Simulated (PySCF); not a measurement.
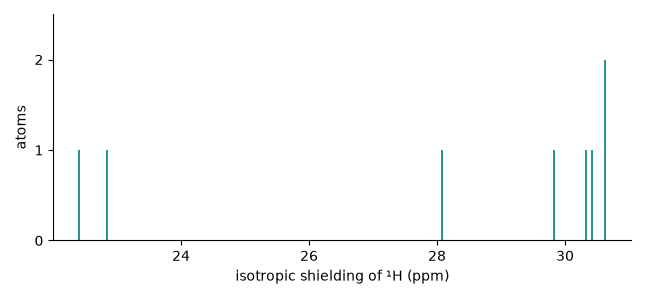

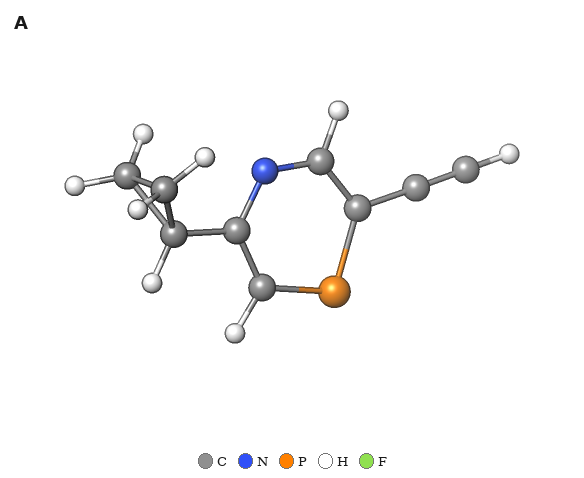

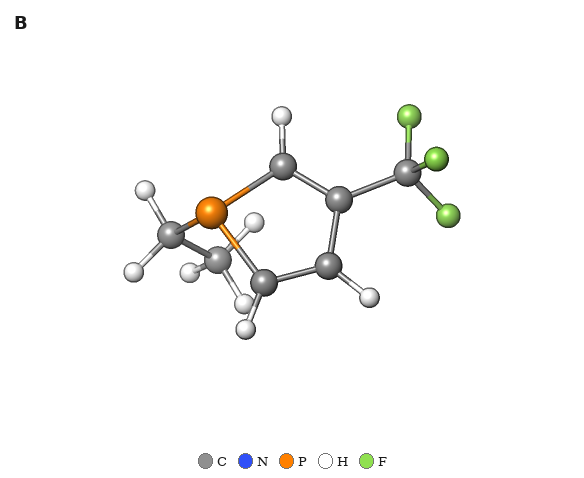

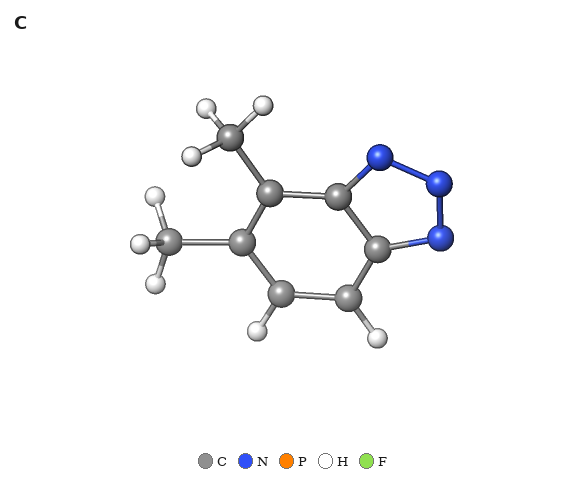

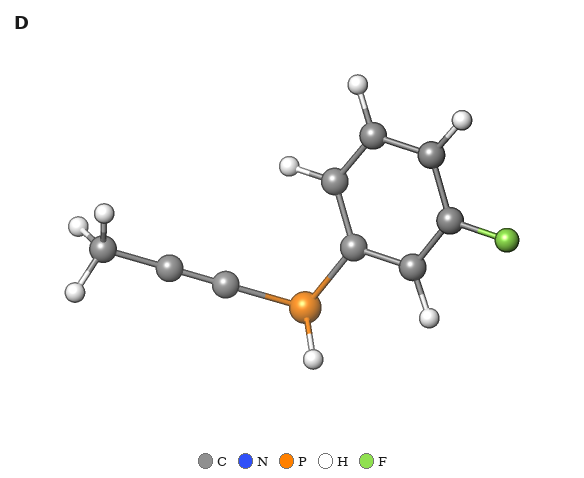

The sticks are computed shieldings of one of the molecules, for one fixed geometry (GFN2-xTB) with near-equal lines merged to their mean. Low shielding means a high chemical shift. Method: GIAO PBE0/pcSseg-1 NMR shielding, non-relativistic, gas phase (PySCF 2.14.0).

**Which molecule gives this pattern?**

A, `C#Cc1cnc(C2CC2)cp1`. Its 8 H atoms give lines at 22.41, 22.85, 28.08, 29.82, 30.33, 30.41, 30.63 (2 atoms) ppm.

The geometry is semi-empirical. Around P such bond lengths and angles can be off by a tenth of an ångström or more and by several degrees, and values that hang on the shape move with them.

Time and hardware: 4 timed runs behind this (PBE0/pcSseg-1 NMR shielding; inputs of 19 atoms) needed 2.1 to 2.6 min of wall time each, on one thread (processor not recorded).
